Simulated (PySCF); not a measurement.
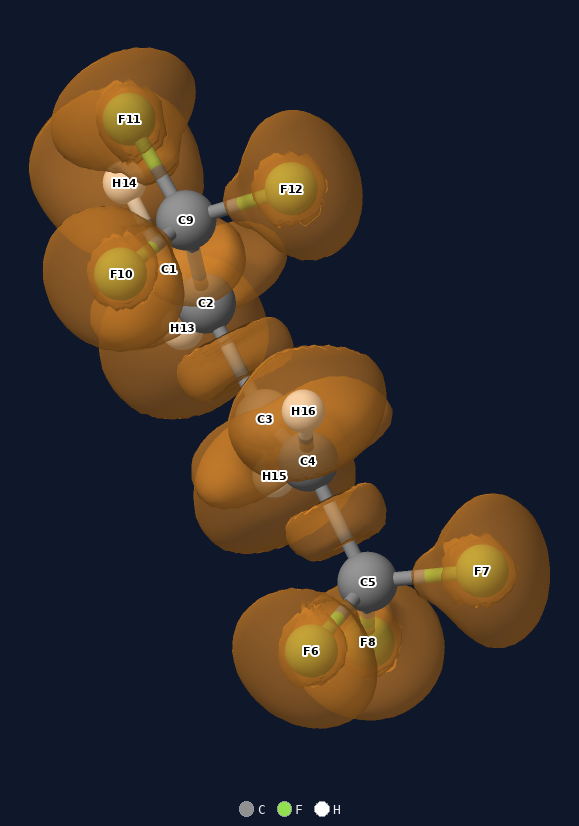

*C6H4F6 (SMILES C=C(/C=C/C(F)(F)F)C(F)(F)F). Isosurface of the electron localisation function at 0.75 (orange), seen at an oblique angle. Core shells and regions of very low density are left out.*

Geometry: PBE0-D3(BJ)/def2-SVP.

Theory: wB97X-D/def2-SVPD, SCF density, gas phase in PySCF 2.14.0.

```xyz
16

C    -0.6026   -2.3739   -0.0150
C    -0.6286   -1.0369   -0.1056
C     0.5356   -0.2212    0.2260
C     0.6367    1.1102    0.1424
C     1.8866    1.8386    0.5099
F     1.6457    2.7473    1.4615
F     2.3855    2.4965   -0.5425
F     2.8423    1.0231    0.9628
C    -1.8903   -0.3462   -0.5636
F    -2.3276    0.5199    0.3559
F    -2.8768   -1.2077   -0.8054
F    -1.6779    0.3484   -1.6866
H     0.3035   -2.8879    0.3129
H    -1.4750   -2.9795   -0.2641
H     1.4064   -0.7828    0.5772
H    -0.1778    1.7535   -0.1973
```

Q: Where are the electrons localised?

A: The ELF exceeds this value in five regions between bonded C–C atoms (shared pairs), four regions around hydrogen nuclei and six regions on F in which the atom's valence shell and bonds are merged.

Values along some short contacts:
C–F (1.33 Å): the ELF peaks at about 0.85 between the atoms; a polar covalent bond. C–C (1.34 Å): the ELF peaks at about 0.95 between the atoms (a multiple bond).

Run time: the TDDFT wB97X-D/def2-SVPD run behind this (16 atoms in its input) took 60 s on 2 threads of Intel Xeon 6975P-C, with a peak memory of 1.8 GiB. The host was shared with other jobs, which can slow a run.
